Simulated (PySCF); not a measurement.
# GaNH6: electronic excitations at several levels of theory, part 2 of 2

PySCF 2.14.0. Atoms count from 0.

## (10) Excited states and response: PBE0/def2-SVP

What the job is given:

```
{"job": {"kind": "uv", "xc": "PBE0", "basis": "def2-SVP"}, "charge": 0, "multiplicity": 1}
N     -1.007601    -0.072540    -0.011132
Ga     1.136037     0.079636    -0.002937
H     -1.377557     0.001081    -0.958479
H     -1.431918     0.668779     0.545820
H     -1.316683    -0.964656     0.374161
H      1.373067    -0.074708     1.555452
H      1.460371    -1.163882    -0.928860
H      1.266011     1.526685    -0.633756
```

Method: TDDFT PBE0/def2-SVP, vertical, gas phase, core orbitals frozen in the response.

Log:

```text
coarse grid: 27368 points
cycle   1  E = -1982.5696793619  dE = -6.775e-01  |g| = 4.322e-01  |ddm| = 2.386e+00
cycle   2  E = -1982.5719352357  dE = -2.256e-03  |g| = 4.739e-01  |ddm| = 4.602e-01
cycle   3  E = -1982.5977155883  dE = -2.578e-02  |g| = 3.936e-02  |ddm| = 2.350e-01
cycle   4  E = -1982.5980636994  dE = -3.481e-04  |g| = 8.231e-03  |ddm| = 4.184e-02
cycle   5  E = -1982.5980759794  dE = -1.228e-05  |g| = 3.657e-03  |ddm| = 7.978e-03
cycle   6  E = -1982.5980785030  dE = -2.524e-06  |g| = 4.412e-04  |ddm| = 3.219e-03
final grid: 56520 points
cycle   7  E = -1982.5980659527  dE =  1.718e-09  |g| = 5.452e-04  |ddm| = 9.814e-04
cycle   8  E = -1982.5980659172  dE =  3.550e-08  |g| = 7.328e-04  |ddm| = 9.438e-04
cycle   9  E = -1982.5980660070  dE = -8.976e-08  |g| = 2.022e-05  |ddm| = 4.880e-04
cycle  10  E = -1982.5980660071  dE = -1.241e-10  |g| = 6.414e-06  |ddm| = 3.080e-05
converged SCF energy = -1982.5980660071

Static polarisability (au): isotropic 38.402, principal 35.642 39.778 39.786

Singlet excitations
state   eV       nm        f      main configurations
  1   6.3280    195.9   0.00509   H->L 0.98
  2   6.3298    195.9   0.00511   H-1->L 0.98
  3   8.1509    152.1   0.00033   H->L+1 0.94
  4   8.1531    152.1   0.00032   H-1->L+1 0.94
  5   8.3981    147.6   0.25575   H-2->L 0.96
  6   8.5467    145.1   0.00000   H->L+3 0.43, H-1->L+2 0.43
  7   8.8124    140.7   0.00250   H->L+2 0.48, H-1->L+3 0.43
  8   8.8521    140.1   0.01418   H-1->L+3 0.24, H->L+2 0.23, H->L+3 0.21
  9   8.8535    140.0   0.01450   H-1->L+2 0.24, H-1->L+3 0.23, H->L+3 0.23
 10   9.4168    131.7   0.10710   H->L+4 0.50, H-1->L+4 0.16, H->L+5 0.13

Triplet excitations (Tamm-Dancoff, eV): 6.0328 6.0346 7.6119 7.6126
```

Wall time 2.9 s (1 thread of Arm Neoverse V2, shared host); peak memory 0.47 GiB.

In short: HOMO -7.39 eV, LUMO 0.17 eV; lowest singlet 6.33 eV.

## (11) TDDFT and polarisability: PBE0/def2-TZVP

The job, as its differences from that of step 10:

```diff
@@ -1,2 +1,2 @@
-{"job": {"kind": "uv", "xc": "PBE0", "basis": "def2-SVP"}, "charge": 0, "multiplicity": 1}
+{"job": {"kind": "uv", "xc": "PBE0", "basis": "def2-TZVP"}, "charge": 0, "multiplicity": 1}
 N     -1.007601    -0.072540    -0.011132
```

With the program's defaults for keys left out, this is: TDDFT PBE0/def2-TZVP, vertical, gas phase, core orbitals frozen in the response.

Log:

```text
coarse grid: 27368 points
cycle   1  E = -1982.8654753133  dE = -6.539e-01  |g| = 6.900e-01  |ddm| = 1.803e+00
cycle   2  E = -1982.8510821408  dE =  1.439e-02  |g| = 8.600e-01  |ddm| = 6.419e-01
cycle   3  E = -1982.9110537454  dE = -5.997e-02  |g| = 3.755e-02  |ddm| = 3.569e-01
cycle   4  E = -1982.9113983958  dE = -3.447e-04  |g| = 9.553e-03  |ddm| = 3.776e-02
cycle   5  E = -1982.9114156611  dE = -1.727e-05  |g| = 4.196e-03  |ddm| = 7.441e-03
cycle   6  E = -1982.9114187269  dE = -3.066e-06  |g| = 7.482e-04  |ddm| = 2.396e-03
final grid: 56520 points
cycle   7  E = -1982.9113984831  dE =  5.061e-08  |g| = 1.056e-03  |ddm| = 1.229e-03
cycle   8  E = -1982.9113983260  dE =  1.571e-07  |g| = 1.504e-03  |ddm| = 1.276e-03
cycle   9  E = -1982.9113986667  dE = -3.407e-07  |g| = 3.527e-05  |ddm| = 6.989e-04
cycle  10  E = -1982.9113986671  dE = -3.379e-10  |g| = 2.241e-06  |ddm| = 3.680e-05
converged SCF energy = -1982.9113986671

Static polarisability (au): isotropic 43.787, principal 43.426 43.963 43.971

Singlet excitations
state   eV       nm        f      main configurations
  1   6.0298    205.6   0.00481   H->L 0.98
  2   6.0316    205.6   0.00482   H-1->L 0.98
  3   7.9256    156.4   0.00000   H->L+1 0.93
  4   7.9277    156.4   0.00000   H-1->L+1 0.93
  5   8.0111    154.8   0.21852   H-2->L 0.97
  6   8.1122    152.8   0.00000   H->L+3 0.47, H-1->L+2 0.47
  7   8.3242    148.9   0.00003   H->L+2 0.52, H-1->L+3 0.45
  8   8.3553    148.4   0.01830   H-1->L+2 0.30, H->L+3 0.30, H-1->L+3 0.17
  9   8.3561    148.4   0.01863   H-1->L+3 0.33, H->L+2 0.28, H-1->L+2 0.17
 10   9.0736    136.6   0.12484   H->L+4 0.67, H->L+5 0.08, H-1->L+4 0.08

Triplet excitations (Tamm-Dancoff, eV): 5.7865 5.7882 7.3704 7.3710
```

It took 5 s on 1 thread of Arm Neoverse V2, shared host; peak memory 0.48 GiB.

In short: HOMO -7.46 eV, LUMO -0.27 eV; lowest singlet 6.03 eV.

## (12) Ultraviolet spectrum: PBE0/aug-cc-pVDZ

The job, as its differences from that of step 11:

```diff
@@ -1,2 +1,2 @@
-{"job": {"kind": "uv", "xc": "PBE0", "basis": "def2-TZVP"}, "charge": 0, "multiplicity": 1}
+{"job": {"kind": "uv", "xc": "PBE0", "basis": "aug-cc-pVDZ"}, "charge": 0, "multiplicity": 1}
 N     -1.007601    -0.072540    -0.011132
```

Level: TDDFT PBE0/aug-cc-pVDZ, vertical, gas phase, core orbitals frozen in the response.

Log:

```text
coarse grid: 27368 points
cycle   1  E = -1982.8416194666  dE = -6.448e-01  |g| = 2.691e-01  |ddm| = 5.059e+00
cycle   2  E = -1982.8508389774  dE = -9.220e-03  |g| = 2.289e-01  |ddm| = 9.774e-01
cycle   3  E = -1982.8609117302  dE = -1.007e-02  |g| = 6.024e-02  |ddm| = 3.960e-01
cycle   4  E = -1982.8617803576  dE = -8.686e-04  |g| = 5.390e-03  |ddm| = 1.046e-01
cycle   5  E = -1982.8617855921  dE = -5.235e-06  |g| = 1.587e-03  |ddm| = 2.281e-02
final grid: 56520 points
cycle   6  E = -1982.8617635933  dE = -3.190e-07  |g| = 1.275e-03  |ddm| = 1.028e-02
cycle   7  E = -1982.8617637114  dE = -1.181e-07  |g| = 1.088e-03  |ddm| = 7.689e-03
cycle   8  E = -1982.8617639759  dE = -2.645e-07  |g| = 1.241e-04  |ddm| = 3.324e-03
cycle   9  E = -1982.8617639792  dE = -3.256e-09  |g| = 1.099e-05  |ddm| = 1.969e-04
cycle  10  E = -1982.8617639792  dE = -3.593e-11  |g| = 5.661e-07  |ddm| = 2.556e-05
converged SCF energy = -1982.8617639792

Static polarisability (au): isotropic 48.737, principal 48.651 48.656 48.905

Singlet excitations
state   eV       nm        f      main configurations
  1   5.5608    223.0   0.00779   H->L 0.98
  2   5.5626    222.9   0.00780   H-1->L 0.98
  3   7.0072    176.9   0.00011   H->L+1 0.53, H-1->L+2 0.43
  4   7.0184    176.7   0.03517   H->L+3 0.40, H-1->L+2 0.15, H->L+2 0.15
  5   7.0192    176.6   0.03437   H-1->L+3 0.39, H-1->L+2 0.17, H->L+1 0.14
  6   7.0805    175.1   0.04190   H->L+3 0.52, H->L+2 0.21, H-1->L+1 0.16
  7   7.0818    175.1   0.04285   H-1->L+3 0.53, H-1->L+2 0.18, H->L+1 0.17
  8   7.0943    174.8   0.00014   H-1->L+1 0.52, H->L+2 0.45
  9   7.4840    165.7   0.17884   H-2->L 0.96
 10   7.5509    164.2   0.11133   H->L+4 0.81

Triplet excitations (Tamm-Dancoff, eV): 5.4016 5.4034 6.7505 6.7521
```

Run time: 5.2 s. Hardware: 1 thread of Arm Neoverse V2, shared host; peak memory 0.5 GiB.

Key values: HOMO -7.47 eV, LUMO -0.92 eV; lowest singlet 5.56 eV.

## (13) Comparing the runs: electronic excitations

Excitations and ground-state properties, with basis size and wall time:

| run | lowest singlet (eV) | brightest (eV) | f | gap (eV) | α (Å³) | μ (D) | functions | time |
| --- | --- | --- | --- | --- | --- | --- | --- | --- |
| B3LYP/def2-SVPD | 5.67 | 7.65 | 0.142 | 6.52 | 7.18 | 5.04 | 106 | 9.2 s |
| PBE0/def2-SVPD | 5.93 | 8.14 | 0.158 | 7.04 | 7.10 | 5.06 | 106 | 9.2 s |
| BHandHLYP/def2-SVPD | 6.50 | 8.71 | 0.319 | 8.74 | 6.84 | 5.06 | 106 | 10 s |
| CAM-B3LYP/def2-SVPD | 6.27 | 8.50 | 0.310 | 9.10 | 7.06 | 5.07 | 106 | 9.7 s |
| wB97X-D/def2-SVPD | 6.47 | 8.65 | 0.441 | 10.56 | 7.10 | 5.08 | 106 | 9.3 s |
| LC-wPBE/def2-SVPD | 6.96 | 9.22 | 0.497 | 11.55 | 6.86 | 5.11 | 106 | 19 s |
| PBE0/6-31G* | 6.23 | 8.30 | 0.254 | 7.48 | 5.34 | 5.36 | 58 | 2.3 s |
| PBE0/def2-SVP | 6.33 | 8.40 | 0.256 | 7.56 | 5.69 | 5.35 | 76 | 2.9 s |
| PBE0/def2-TZVP | 6.03 | 8.01 | 0.219 | 7.20 | 6.49 | 5.13 | 115 | 5 s |
| PBE0/aug-cc-pVDZ | 5.56 | 7.48 | 0.179 | 6.56 | 7.22 | 5.00 | 113 | 5.2 s |

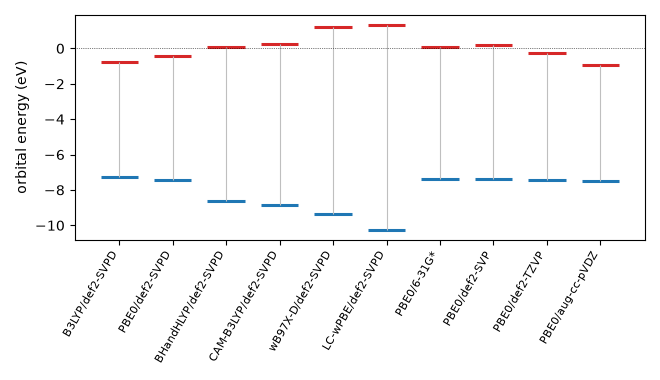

HOMO (blue) and LUMO (red) run by run.

## (14) What came out

What follows sums up all 2 parts.

| quantity | value |
| --- | --- |
| point group | C3v |
| rotational constants (main isotopes) | 49.76, 6.86, 6.86 GHz |
| lowest singlet (B3LYP/def2-SVPD) | 5.67 eV (219 nm), f = 0.014 |
| brightest single state of those computed | state 8, 7.65 eV, f = 0.142 |
| lowest triplet | 5.51 eV |
| vertical ionisation energy (ΔSCF) | 9.88 eV |
| range of the lowest singlet | 5.56 to 6.96 eV |

In words: Single values in the summary come from the first run of each kind that ended normally (B3LYP/def2-SVPD), which need not be the best level. The optimisation took 7 steps and gained 0.102 eV; among the close pairs (by a distance rule), N0–Ga1 changed most, from 2.093 to 2.149 Å. No frequency check was run at this level, so the end point may be a saddle. The first singlet state (HOMO→LUMO 0.99) lies at 5.67 eV and is weak; of the 10 states computed, the strongest absorption comes from states 6 to 8 together at 7.65 eV (the last state computed is bright too, and its partners may lie past the list). The lowest triplet lies 0.16 eV below the lowest singlet (triplets in Tamm-Dancoff, singlets in full TDDFT). The orbital energy would give 7.28 eV for ionisation, ΔSCF gives 9.88 eV. The lowest singlet runs from 5.56 eV (PBE0/aug-cc-pVDZ) to 6.96 eV (LC-wPBE/def2-SVPD), while the orbital gap spans 6.52 to 11.55 eV. The lowest state need not be the same one in every run. The runs solved for a few states only, so the brightest column depends on that window.
